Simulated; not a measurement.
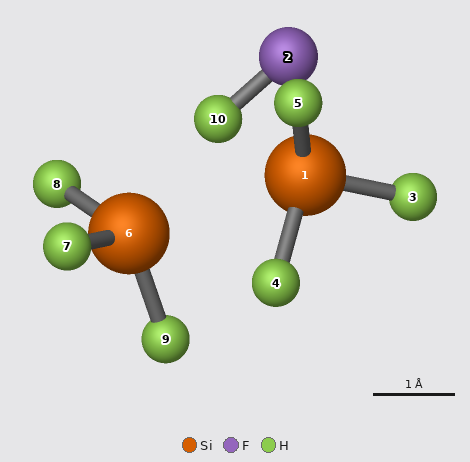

*The input geometry (ball-and-stick view, seen at a tilt; atoms are numbered from 1 in the order of the input).*

Bond lengths as drawn: F–H 1.17 Å and H–Si 1.48 to 1.51 Å.

**Molecular dynamics of Si2H7F (part 1 of 3)**

The run: molecular dynamics of Si2H7F. Method and program: RKS PBE0-D4/6-31G*.

It belongs to a series of runs on one base structure; here: dynamics from the highest image of the converged band. Figures and captions count atoms from 1; the log counts them from 0 in places.

Input file
```yaml
crystal:
  periodic: [false, false, false]
  atoms:
    - { symbol: Si, position_ang: [-0.164173, -0.062187, -0.04332] }
    - { symbol: F, position_ang: [0.288371, -0.691194, 1.718034] }
    - { symbol: H, position_ang: [0.899555, 0.966352, 0.054022] }
    - { symbol: H, position_ang: [-1.086924, 0.54159, -1.075298] }
    - { symbol: H, position_ang: [0.182185, -1.371677, -0.644247] }
    - { symbol: Si, position_ang: [-2.478589, 0.175304, 1.066376] }
    - { symbol: H, position_ang: [-3.214988, -0.629285, 0.056337] }
    - { symbol: H, position_ang: [-3.019884, -0.156284, 2.421444] }
    - { symbol: H, position_ang: [-2.672902, 1.629675, 0.827868] }
    - { symbol: H, position_ang: [-0.845149, -0.402294, 1.619686] }
basis:
  gaussian: { orbitals: "6-31G*" }
hamiltonian:
  xc: pbe0
  dispersion: d4
md:
  timestep: 0.5
  n_steps: 200
  ensemble: nve
  temperature: 300.0
  initial_velocities: maxwell_boltzmann
  seed: 6723
```

Run on 1 thread of Arm Neoverse V1, 24 GiB of memory available, shared host.

Launched with:
```bash
dft run input.yaml --threads 1 --pin off --max-ram 2048MiB --backend cpu --events-out ev --progress --plain --runs-dir out
```

What the program printed
```
Engine: dft, aarch64-unknown-linux-gnu
Functional definition: PBE0
  parameter a = 0.25
  parameter kappa = 0.804
  parameter beta = 0.06672455060314922
  exchange = (1 - a)*pbe_x(kappa = kappa, mu = beta*pi^2/3) + a*exact_x
  correlation = pbe_c(beta = beta)
722 factors; integrals over basis functions are off by at most 7.3e-4 eV
mean field evaluation 1: about -18572.3501 eV, gradient 2.4e1 eV
mean field evaluation 2: about -18571.0919 eV, gradient 3.9e1 eV
mean field evaluation 4: about -18573.3077 eV, gradient 7.0e-1 eV
mean field evaluation 8: about -18573.3288 eV, gradient 1.3e-2 eV
mean field -18573.32877284 eV, -682.5572429474 hartree, gradient 6.6e-5 eV, S^2 0.000000; 0 other end points of the search recorded, 0 dependent functions left out
the calculation of the forces begins
reference -18573.32880072 eV, -682.5572439721 hartree; 22, 22 occupied and 45, 45 virtual orbitals, 722 factors
md step     0: t =     0.00 fs  T =   300.0 K  F+E_penalty+E_count = -18573.47675271 eV  E_kin = 0.310224 eV  conserved = -18573.16652871 eV  (22 SCF iters)
these checks for a lower state are left out or cut short: starts, cluster_reference, orbital_swaps, neighbouring_geometries, increment
722 factors; integrals over basis functions are off by at most 7.1e-4 eV
mean field evaluation 16: about -18573.3239 eV, gradient 1.6e-3 eV
mean field -18573.32388256 eV, -682.5570632330 hartree, gradient 1.4e-5 eV, S^2 0.000000; 0 other end points of the search recorded, 0 dependent functions left out
the calculation of the forces begins
reference -18573.32391044 eV, -682.5570642575 hartree; 22, 22 occupied and 45, 45 virtual orbitals, 722 factors
md step     1: t =     0.50 fs  T =   295.3 K  F+E_penalty+E_count = -18573.47192278 eV  E_kin = 0.305413 eV  conserved = -18573.16650933 eV  (22 SCF iters)
[... from here on the SCF iterations and repeated set-up lines of each step are left out, up to the last step ...]
md step     2: t =     1.00 fs  T =   281.7 K  F+E_penalty+E_count = -18573.45767047 eV  E_kin = 0.291287 eV  conserved = -18573.16638387 eV  (22 SCF iters)
md step     3: t =     1.50 fs  T =   261.0 K  F+E_penalty+E_count = -18573.43610371 eV  E_kin = 0.269938 eV  conserved = -18573.16616539 eV  (23 SCF iters)
md step     4: t =     2.00 fs  T =   236.8 K  F+E_penalty+E_count = -18573.41076272 eV  E_kin = 0.244870 eV  conserved = -18573.16589276 eV  (22 SCF iters)
md step     5: t =     2.50 fs  T =   213.1 K  F+E_penalty+E_count = -18573.38599079 eV  E_kin = 0.220364 eV  conserved = -18573.16562660 eV  (23 SCF iters)
md step     6: t =     3.00 fs  T =   193.9 K  F+E_penalty+E_count = -18573.36599200 eV  E_kin = 0.200559 eV  conserved = -18573.16543255 eV  (23 SCF iters)
md step     7: t =     3.50 fs  T =   182.3 K  F+E_penalty+E_count = -18573.35382244 eV  E_kin = 0.188463 eV  conserved = -18573.16535963 eV  (23 SCF iters)
md step     8: t =     4.00 fs  T =   179.1 K  F+E_penalty+E_count = -18573.35063984 eV  E_kin = 0.185217 eV  conserved = -18573.16542236 eV  (24 SCF iters)
md step     9: t =     4.50 fs  T =   183.6 K  F+E_penalty+E_count = -18573.35548096 eV  E_kin = 0.189886 eV  conserved = -18573.16559526 eV  (24 SCF iters)
md step    10: t =     5.00 fs  T =   193.2 K  F+E_penalty+E_count = -18573.36564774 eV  E_kin = 0.199825 eV  conserved = -18573.16582319 eV  (24 SCF iters)
md step    11: t =     5.50 fs  T =   204.5 K  F+E_penalty+E_count = -18573.37754955 eV  E_kin = 0.211508 eV  conserved = -18573.16604149 eV  (24 SCF iters)
md step    12: t =     6.00 fs  T =   214.2 K  F+E_penalty+E_count = -18573.38769736 eV  E_kin = 0.221500 eV  conserved = -18573.16619744 eV  (22 SCF iters)
md step    13: t =     6.50 fs  T =   219.8 K  F+E_penalty+E_count = -18573.39353466 eV  E_kin = 0.227272 eV  conserved = -18573.16626294 eV  (24 SCF iters)
md step    14: t =     7.00 fs  T =   220.2 K  F+E_penalty+E_count = -18573.39390659 eV  E_kin = 0.227672 eV  conserved = -18573.16623471 eV  (24 SCF iters)
md step    15: t =     7.50 fs  T =   215.7 K  F+E_penalty+E_count = -18573.38913290 eV  E_kin = 0.223002 eV  conserved = -18573.16613095 eV  (24 SCF iters)
md step    16: t =     8.00 fs  T =   207.7 K  F+E_penalty+E_count = -18573.38075610 eV  E_kin = 0.214776 eV  conserved = -18573.16598015 eV  (24 SCF iters)
md step    17: t =     8.50 fs  T =   198.5 K  F+E_penalty+E_count = -18573.37110866 eV  E_kin = 0.205294 eV  conserved = -18573.16581428 eV  (25 SCF iters)
md step    18: t =     9.00 fs  T =   190.7 K  F+E_penalty+E_count = -18573.36282531 eV  E_kin = 0.197165 eV  conserved = -18573.16566060 eV  (24 SCF iters)
md step    19: t =     9.50 fs  T =   186.5 K  F+E_penalty+E_count = -18573.35840793 eV  E_kin = 0.192869 eV  conserved = -18573.16553916 eV  (24 SCF iters)
md step    20: t =    10.00 fs  T =   188.0 K  F+E_penalty+E_count = -18573.35990055 eV  E_kin = 0.194440 eV  conserved = -18573.16546048 eV  (24 SCF iters)
md step    21: t =    10.50 fs  T =   196.6 K  F+E_penalty+E_count = -18573.36870659 eV  E_kin = 0.203281 eV  conserved = -18573.16542572 eV  (24 SCF iters)
md step    22: t =    11.00 fs  T =   212.9 K  F+E_penalty+E_count = -18573.38554569 eV  E_kin = 0.220117 eV  conserved = -18573.16542893 eV  (24 SCF iters)
md step    23: t =    11.50 fs  T =   237.0 K  F+E_penalty+E_count = -18573.41051547 eV  E_kin = 0.245052 eV  conserved = -18573.16546368 eV  (24 SCF iters)
md step    24: t =    12.00 fs  T =   268.5 K  F+E_penalty+E_count = -18573.44317543 eV  E_kin = 0.277649 eV  conserved = -18573.16552688 eV  (24 SCF iters)
md step    25: t =    12.50 fs  T =   306.5 K  F+E_penalty+E_count = -18573.48256833 eV  E_kin = 0.316942 eV  conserved = -18573.16562595 eV  (24 SCF iters)
md step    26: t =    13.00 fs  T =   349.4 K  F+E_penalty+E_count = -18573.52711538 eV  E_kin = 0.361342 eV  conserved = -18573.16577308 eV  (24 SCF iters)
md step    27: t =    13.50 fs  T =   395.0 K  F+E_penalty+E_count = -18573.57446017 eV  E_kin = 0.408488 eV  conserved = -18573.16597221 eV  (24 SCF iters)
md step    28: t =    14.00 fs  T =   440.3 K  F+E_penalty+E_count = -18573.62146168 eV  E_kin = 0.455260 eV  conserved = -18573.16620210 eV  (24 SCF iters)
md step    29: t =    14.50 fs  T =   481.7 K  F+E_penalty+E_count = -18573.66456410 eV  E_kin = 0.498152 eV  conserved = -18573.16641202 eV  (24 SCF iters, 3 dispersion substeps)
md step    30: t =    15.00 fs  T =   516.5 K  F+E_penalty+E_count = -18573.70059132 eV  E_kin = 0.534054 eV  conserved = -18573.16653724 eV  (24 SCF iters, 3 dispersion substeps)
md step    31: t =    15.50 fs  T =   542.7 K  F+E_penalty+E_count = -18573.72773516 eV  E_kin = 0.561209 eV  conserved = -18573.16652640 eV  (24 SCF iters, 3 dispersion substeps)
md step    32: t =    16.00 fs  T =   560.8 K  F+E_penalty+E_count = -18573.74632564 eV  E_kin = 0.579960 eV  conserved = -18573.16636574 eV  (24 SCF iters, 3 dispersion substeps)
md step    33: t =    16.50 fs  T =   573.4 K  F+E_penalty+E_count = -18573.75902071 eV  E_kin = 0.592932 eV  conserved = -18573.16608898 eV  (24 SCF iters, 3 dispersion substeps)
md step    34: t =    17.00 fs  T =   584.6 K  F+E_penalty+E_count = -18573.77027128 eV  E_kin = 0.604504 eV  conserved = -18573.16576739 eV  (24 SCF iters, 3 dispersion substeps)
md step    35: t =    17.50 fs  T =   599.3 K  F+E_penalty+E_count = -18573.78519193 eV  E_kin = 0.619699 eV  conserved = -18573.16549257 eV  (24 SCF iters, 3 dispersion substeps)
md step    36: t =    18.00 fs  T =   621.6 K  F+E_penalty+E_count = -18573.80814583 eV  E_kin = 0.642799 eV  conserved = -18573.16534697 eV  (24 SCF iters, 3 dispersion substeps)
md step    37: t =    18.50 fs  T =   653.8 K  F+E_penalty+E_count = -18573.84146514 eV  E_kin = 0.676085 eV  conserved = -18573.16538011 eV  (24 SCF iters, 3 dispersion substeps)
md step    38: t =    19.00 fs  T =   695.4 K  F+E_penalty+E_count = -18573.88468393 eV  E_kin = 0.719092 eV  conserved = -18573.16559214 eV  (24 SCF iters, 3 dispersion substeps)
md step    39: t =    19.50 fs  T =   743.3 K  F+E_penalty+E_count = -18573.93453488 eV  E_kin = 0.768604 eV  conserved = -18573.16593098 eV  (24 SCF iters, 3 dispersion substeps)
md step    40: t =    20.00 fs  T =   792.5 K  F+E_penalty+E_count = -18573.98576350 eV  E_kin = 0.819463 eV  conserved = -18573.16630010 eV  (24 SCF iters, 3 dispersion substeps)
md step    41: t =    20.50 fs  T =   837.5 K  F+E_penalty+E_count = -18574.03261760 eV  E_kin = 0.866034 eV  conserved = -18573.16658354 eV  (24 SCF iters, 3 dispersion substeps)
md step    42: t =    21.00 fs  T =   874.2 K  F+E_penalty+E_count = -18574.07063958 eV  E_kin = 0.903957 eV  conserved = -18573.16668267 eV  (24 SCF iters, 3 dispersion substeps)
md step    43: t =    21.50 fs  T =   900.9 K  F+E_penalty+E_count = -18574.09816408 eV  E_kin = 0.931598 eV  conserved = -18573.16656637 eV  (26 SCF iters, 3 dispersion substeps)
md step    44: t =    22.00 fs  T =   919.1 K  F+E_penalty+E_count = -18574.11677459 eV  E_kin = 0.950469 eV  conserved = -18573.16630561 eV  (26 SCF iters, 3 dispersion substeps)
md step    45: t =    22.50 fs  T =   932.4 K  F+E_penalty+E_count = -18574.13025403 eV  E_kin = 0.964208 eV  conserved = -18573.16604648 eV  (26 SCF iters, 3 dispersion substeps)
md step    46: t =    23.00 fs  T =   944.4 K  F+E_penalty+E_count = -18574.14245769 eV  E_kin = 0.976542 eV  conserved = -18573.16591574 eV  (26 SCF iters, 3 dispersion substeps)
md step    47: t =    23.50 fs  T =   956.9 K  F+E_penalty+E_count = -18574.15547881 eV  E_kin = 0.989548 eV  conserved = -18573.16593040 eV  (26 SCF iters, 3 dispersion substeps)
md step    48: t =    24.00 fs  T =   970.3 K  F+E_penalty+E_count = -18574.16939214 eV  E_kin = 1.003394 eV  conserved = -18573.16599862 eV  (26 SCF iters, 3 dispersion substeps)
md step    49: t =    24.50 fs  T =   984.0 K  F+E_penalty+E_count = -18574.18355480 eV  E_kin = 1.017546 eV  conserved = -18573.16600910 eV  (26 SCF iters, 3 dispersion substeps)
md step    50: t =    25.00 fs  T =   998.3 K  F+E_penalty+E_count = -18574.19820455 eV  E_kin = 1.032289 eV  conserved = -18573.16591601 eV  (26 SCF iters, 3 dispersion substeps)
md step    51: t =    25.50 fs  T =  1014.8 K  F+E_penalty+E_count = -18574.21512942 eV  E_kin = 1.049377 eV  conserved = -18573.16575279 eV  (26 SCF iters, 3 dispersion substeps)
md step    52: t =    26.00 fs  T =  1036.2 K  F+E_penalty+E_count = -18574.23714766 eV  E_kin = 1.071551 eV  conserved = -18573.16559658 eV  (26 SCF iters, 3 dispersion substeps)
md step    53: t =    26.50 fs  T =  1065.1 K  F+E_penalty+E_count = -18574.26690760 eV  E_kin = 1.101385 eV  conserved = -18573.16552273 eV  (26 SCF iters, 3 dispersion substeps)
md step    54: t =    27.00 fs  T =  1102.5 K  F+E_penalty+E_count = -18574.30567733 eV  E_kin = 1.140096 eV  conserved = -18573.16558084 eV  (26 SCF iters, 3 dispersion substeps)
md step    55: t =    27.50 fs  T =  1147.7 K  F+E_penalty+E_count = -18574.35254963 eV  E_kin = 1.186767 eV  conserved = -18573.16578270 eV  (26 SCF iters, 3 dispersion substeps)
md step    56: t =    28.00 fs  T =  1197.4 K  F+E_penalty+E_count = -18574.40426064 eV  E_kin = 1.238163 eV  conserved = -18573.16609751 eV  (26 SCF iters, 3 dispersion substeps)
md step    57: t =    28.50 fs  T =  1246.8 K  F+E_penalty+E_count = -18574.45569827 eV  E_kin = 1.289246 eV  conserved = -18573.16645207 eV  (24 SCF iters, 3 dispersion substeps)
md step    58: t =    29.00 fs  T =  1290.4 K  F+E_penalty+E_count = -18574.50110119 eV  E_kin = 1.334363 eV  conserved = -18573.16673770 eV  (25 SCF iters, 3 dispersion substeps)
md step    59: t =    29.50 fs  T =  1323.8 K  F+E_penalty+E_count = -18574.53579154 eV  E_kin = 1.368951 eV  conserved = -18573.16684100 eV  (25 SCF iters, 3 dispersion substeps)
md step    60: t =    30.00 fs  T =  1345.4 K  F+E_penalty+E_count = -18574.55793026 eV  E_kin = 1.391228 eV  conserved = -18573.16670195 eV  (24 SCF iters, 3 dispersion substeps)
md step    61: t =    30.50 fs  T =  1356.8 K  F+E_penalty+E_count = -18574.56940288 eV  E_kin = 1.403028 eV  conserved = -18573.16637484 eV  (25 SCF iters, 3 dispersion substeps)
md step    62: t =    31.00 fs  T =  1362.5 K  F+E_penalty+E_count = -18574.57500125 eV  E_kin = 1.408982 eV  conserved = -18573.16601916 eV  (25 SCF iters, 3 dispersion substeps)
md step    63: t =    31.50 fs  T =  1367.6 K  F+E_penalty+E_count = -18574.58004932 eV  E_kin = 1.414246 eV  conserved = -18573.16580300 eV  (24 SCF iters, 3 dispersion substeps)
md step    64: t =    32.00 fs  T =  1375.3 K  F+E_penalty+E_count = -18574.58792911 eV  E_kin = 1.422146 eV  conserved = -18573.16578280 eV  (25 SCF iters, 3 dispersion substeps)
md step    65: t =    32.50 fs  T =  1386.1 K  F+E_penalty+E_count = -18574.59922023 eV  E_kin = 1.433340 eV  conserved = -18573.16588038 eV  (24 SCF iters, 3 dispersion substeps)
md step    66: t =    33.00 fs  T =  1399.1 K  F+E_penalty+E_count = -18574.61275439 eV  E_kin = 1.446772 eV  conserved = -18573.16598284 eV  (24 SCF iters, 3 dispersion substeps)
md step    67: t =    33.50 fs  T =  1413.1 K  F+E_penalty+E_count = -18574.62725765 eV  E_kin = 1.461225 eV  conserved = -18573.16603304 eV  (25 SCF iters, 3 dispersion substeps)
md step    68: t =    34.00 fs  T =  1427.5 K  F+E_penalty+E_count = -18574.64221307 eV  E_kin = 1.476167 eV  conserved = -18573.16604563 eV  (25 SCF iters, 3 dispersion substeps)
md step    69: t =    34.50 fs  T =  1442.4 K  F+E_penalty+E_count = -18574.65765439 eV  E_kin = 1.491589 eV  conserved = -18573.16606577 eV  (25 SCF iters, 3 dispersion substeps)
md step    70: t =    35.00 fs  T =  1457.7 K  F+E_penalty+E_count = -18574.67346125 eV  E_kin = 1.507333 eV  conserved = -18573.16612821 eV  (25 SCF iters, 3 dispersion substeps)
md step    71: t =    35.50 fs  T =  1472.3 K  F+E_penalty+E_count = -18574.68877169 eV  E_kin = 1.522527 eV  conserved = -18573.16624432 eV  (25 SCF iters, 3 dispersion substeps)
md step    72: t =    36.00 fs  T =  1484.8 K  F+E_penalty+E_count = -18574.70176910 eV  E_kin = 1.535366 eV  conserved = -18573.16640311 eV  (25 SCF iters, 3 dispersion substeps)
md step    73: t =    36.50 fs  T =  1492.4 K  F+E_penalty+E_count = -18574.70985807 eV  E_kin = 1.543287 eV  conserved = -18573.16657148 eV  (25 SCF iters, 3 dispersion substeps)
md step    74: t =    37.00 fs  T =  1492.7 K  F+E_penalty+E_count = -18574.71021693 eV  E_kin = 1.543523 eV  conserved = -18573.16669410 eV  (25 SCF iters, 3 dispersion substeps)
md step    75: t =    37.50 fs  T =  1483.5 K  F+E_penalty+E_count = -18574.70072840 eV  E_kin = 1.534032 eV  conserved = -18573.16669644 eV  (25 SCF iters, 3 dispersion substeps)
md step    76: t =    38.00 fs  T =  1464.7 K  F+E_penalty+E_count = -18574.68117154 eV  E_kin = 1.514656 eV  conserved = -18573.16651585 eV  (25 SCF iters, 3 dispersion substeps)
md step    77: t =    38.50 fs  T =  1439.0 K  F+E_penalty+E_count = -18574.65417400 eV  E_kin = 1.488018 eV  conserved = -18573.16615618 eV  (23 SCF iters, 3 dispersion substeps)
md step    78: t =    39.00 fs  T =  1411.3 K  F+E_penalty+E_count = -18574.62508747 eV  E_kin = 1.459351 eV  conserved = -18573.16573605 eV  (25 SCF iters, 3 dispersion substeps)
md step    79: t =    39.50 fs  T =  1387.5 K  F+E_penalty+E_count = -18574.60018993 eV  E_kin = 1.434746 eV  conserved = -18573.16544355 eV  (25 SCF iters, 3 dispersion substeps)
md step    80: t =    40.00 fs  T =  1371.7 K  F+E_penalty+E_count = -18574.58387414 eV  E_kin = 1.418463 eV  conserved = -18573.16541151 eV  (26 SCF iters, 3 dispersion substeps)
md step    81: t =    40.50 fs  T =  1364.6 K  F+E_penalty+E_count = -18574.57669335 eV  E_kin = 1.411083 eV  conserved = -18573.16561064 eV  (26 SCF iters, 3 dispersion substeps)
md step    82: t =    41.00 fs  T =  1363.4 K  F+E_penalty+E_count = -18574.57578746 eV  E_kin = 1.409909 eV  conserved = -18573.16587883 eV  (26 SCF iters, 3 dispersion substeps)
md step    83: t =    41.50 fs  T =  1364.7 K  F+E_penalty+E_count = -18574.57723051 eV  E_kin = 1.411169 eV  conserved = -18573.16606174 eV  (26 SCF iters, 3 dispersion substeps)
md step    84: t =    42.00 fs  T =  1365.7 K  F+E_penalty+E_count = -18574.57833453 eV  E_kin = 1.412225 eV  conserved = -18573.16610910 eV  (26 SCF iters, 3 dispersion substeps)
md step    85: t =    42.50 fs  T =  1365.8 K  F+E_penalty+E_count = -18574.57845408 eV  E_kin = 1.412385 eV  conserved = -18573.16606888 eV  (26 SCF iters, 3 dispersion substeps)
md step    86: t =    43.00 fs  T =  1365.7 K  F+E_penalty+E_count = -18574.57829930 eV  E_kin = 1.412274 eV  conserved = -18573.16602556 eV  (25 SCF iters, 3 dispersion substeps)
md step    87: t =    43.50 fs  T =  1366.0 K  F+E_penalty+E_count = -18574.57864567 eV  E_kin = 1.412600 eV  conserved = -18573.16604517 eV  (24 SCF iters, 3 dispersion substeps)
md step    88: t =    44.00 fs  T =  1366.6 K  F+E_penalty+E_count = -18574.57928518 eV  E_kin = 1.413134 eV  conserved = -18573.16615080 eV  (24 SCF iters, 3 dispersion substeps)
md step    89: t =    44.50 fs  T =  1365.8 K  F+E_penalty+E_count = -18574.57863792 eV  E_kin = 1.412319 eV  conserved = -18573.16631939 eV  (25 SCF iters, 3 dispersion substeps)
md step    90: t =    45.00 fs  T =  1361.2 K  F+E_penalty+E_count = -18574.57410577 eV  E_kin = 1.407618 eV  conserved = -18573.16648730 eV  (25 SCF iters, 3 dispersion substeps)
md step    91: t =    45.50 fs  T =  1350.5 K  F+E_penalty+E_count = -18574.56308410 eV  E_kin = 1.396521 eV  conserved = -18573.16656324 eV  (25 SCF iters, 3 dispersion substeps)
md step    92: t =    46.00 fs  T =  1332.5 K  F+E_penalty+E_count = -18574.54440832 eV  E_kin = 1.377952 eV  conserved = -18573.16645626 eV  (25 SCF iters, 3 dispersion substeps)
md step    93: t =    46.50 fs  T =  1309.0 K  F+E_penalty+E_count = -18574.51975199 eV  E_kin = 1.353624 eV  conserved = -18573.16612841 eV  (25 SCF iters, 3 dispersion substeps)
md step    94: t =    47.00 fs  T =  1284.7 K  F+E_penalty+E_count = -18574.49414217 eV  E_kin = 1.328484 eV  conserved = -18573.16565808 eV  (25 SCF iters, 3 dispersion substeps)
md step    95: t =    47.50 fs  T =  1266.3 K  F+E_penalty+E_count = -18574.47470398 eV  E_kin = 1.309457 eV  conserved = -18573.16524648 eV  (25 SCF iters, 3 dispersion substeps)
md step    96: t =    48.00 fs  T =  1259.6 K  F+E_penalty+E_count = -18574.46761528 eV  E_kin = 1.302501 eV  conserved = -18573.16511460 eV  (23 SCF iters, 3 dispersion substeps)
md step    97: t =    48.50 fs  T =  1266.3 K  F+E_penalty+E_count = -18574.47483785 eV  E_kin = 1.309496 eV  conserved = -18573.16534168 eV  (25 SCF iters, 3 dispersion substeps)
md step    98: t =    49.00 fs  T =  1283.4 K  F+E_penalty+E_count = -18574.49296038 eV  E_kin = 1.327162 eV  conserved = -18573.16579862 eV  (23 SCF iters, 3 dispersion substeps)
md step    99: t =    49.50 fs  T =  1304.4 K  F+E_penalty+E_count = -18574.51508899 eV  E_kin = 1.348837 eV  conserved = -18573.16625192 eV  (23 SCF iters, 3 dispersion substeps)
md step   100: t =    50.00 fs  T =  1322.7 K  F+E_penalty+E_count = -18574.53431419 eV  E_kin = 1.367790 eV  conserved = -18573.16652468 eV  (23 SCF iters, 3 dispersion substeps)
md step   101: t =    50.50 fs  T =  1334.4 K  F+E_penalty+E_count = -18574.54641413 eV  E_kin = 1.379842 eV  conserved = -18573.16657214 eV  (23 SCF iters, 3 dispersion substeps)
md step   102: t =    51.00 fs  T =  1338.5 K  F+E_penalty+E_count = -18574.55060948 eV  E_kin = 1.384156 eV  conserved = -18573.16645325 eV  (23 SCF iters, 3 dispersion substeps)
```

Cost: the PBE0-D4/6-31G* dynamics run behind this (10 atoms in its input) took 9 min of wall time on one thread of Arm Neoverse V1. The machine was shared, and the program was a development build.
